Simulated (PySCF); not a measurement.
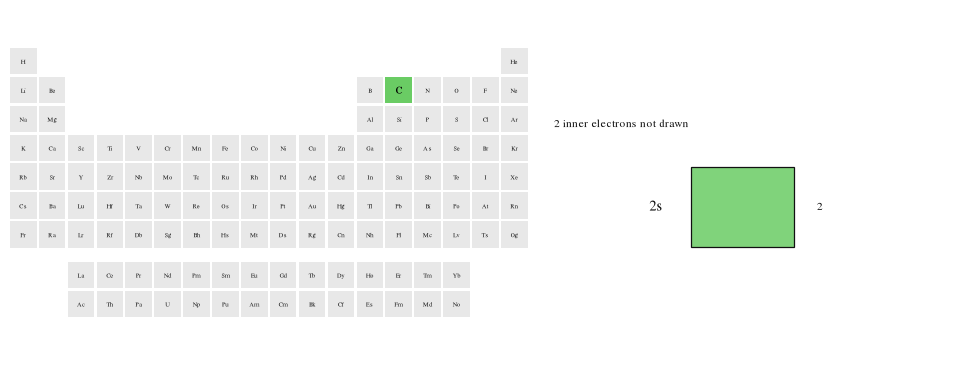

**Figure 1.** Left, the place of carbon in the periodic table; right, the outer shells of the nominal configuration: a box for each of the 2l + 1 orbitals, shaded by the share of the shell that is filled, with the electron count at the right.

# C²⁺: atomic calculation

- system: C²⁺, configuration 1s2 2s2, multiplicity 1.
- method: unrestricted PBE, dyall-acv3z, spin-free X2C-1e, Gaussian nucleus (PySCF)

## The input
```python
from pyscf import gto, scf, dft, mp, cc
import basis_set_exchange as bse
mol = gto.M(atom="C 0 0 0", charge=2, spin=0, symmetry="D2h",
            basis=gto.basis.parse(bse.get_basis("dyall-acv3z", elements=["C"], fmt="nwchem")),
            nucmod="G")
mf = dft.UKS(mol, xc="PBE").sfx2c1e()
mf.irrep_nelec = {'Ag': (2, 2)}
mf.kernel()
```

The script is an equivalent of what the driver set up; the driver started from orbitals of its own, so the log can be shorter than this script's would be, and it computed the properties (radii, ⟨L²⟩, response) afterwards. It held the occupations shell by shell, which the script's counts by irreducible representation don't always enforce.

## Output (extracts)
```
damping factor = 0
level_shift factor = 0
DIIS = <class 'pyscf.scf.diis.CDIIS'>
diis_start_cycle = 1
diis_space = 10
diis_damp = 0
SCF conv_tol = 1e-09
SCF conv_tol_grad = None
number electrons alpha = 2  beta = 2
XC functionals = PBE
    J. P. Perdew, K. Burke, and M. Ernzerhof.,  Phys. Rev. Lett. 77, 3865 (1996)
    J. P. Perdew, K. Burke, and M. Ernzerhof.,  Phys. Rev. Lett. 78, 1396 (1997)
    J. P. Perdew, K. Burke, and M. Ernzerhof.,  Phys. Rev. Lett. 77, 3865 (1996)
    J. P. Perdew, K. Burke, and M. Ernzerhof.,  Phys. Rev. Lett. 78, 1396 (1997)
cycle= 1 E= -36.4767905149847  delta_E= -0.00247  |g|= 0.00735  |ddm|= 0.0849
cycle= 2 E= -36.4767927444863  delta_E= -2.23e-06  |g|= 0.000514  |ddm|= 0.00206
cycle= 3 E= -36.4767927550338  delta_E= -1.05e-08  |g|= 8.84e-06  |ddm|= 0.000125
cycle= 4 E= -36.4767927550395  delta_E= -5.64e-12  |g|= 7.88e-07  |ddm|= 5.84e-06
converged SCF energy = -36.4767927550395  <S^2> = 1.5543122e-15  2S+1 = 1
```

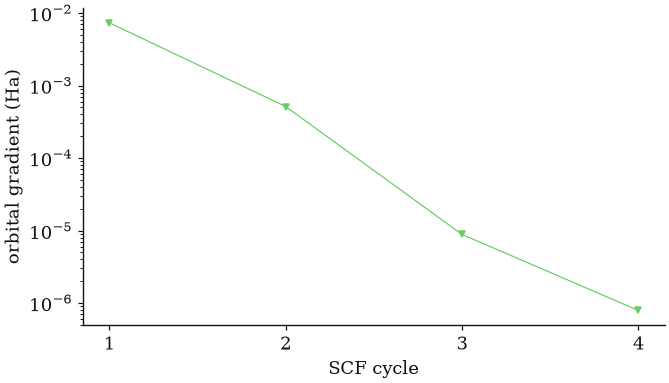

**Figure 2.** Convergence: orbital gradient against the SCF cycle. The residual falls at every step. It goes from 0.0073 to 7.9×10⁻⁷ in 4 steps.

## Summary

| quantity | value |
| --- | --- |
| outcome | converged |
| total energy | −36.476793 hartree |
| SCF iterations | 4 |
| hardware | 1 CPU thread, shared host |
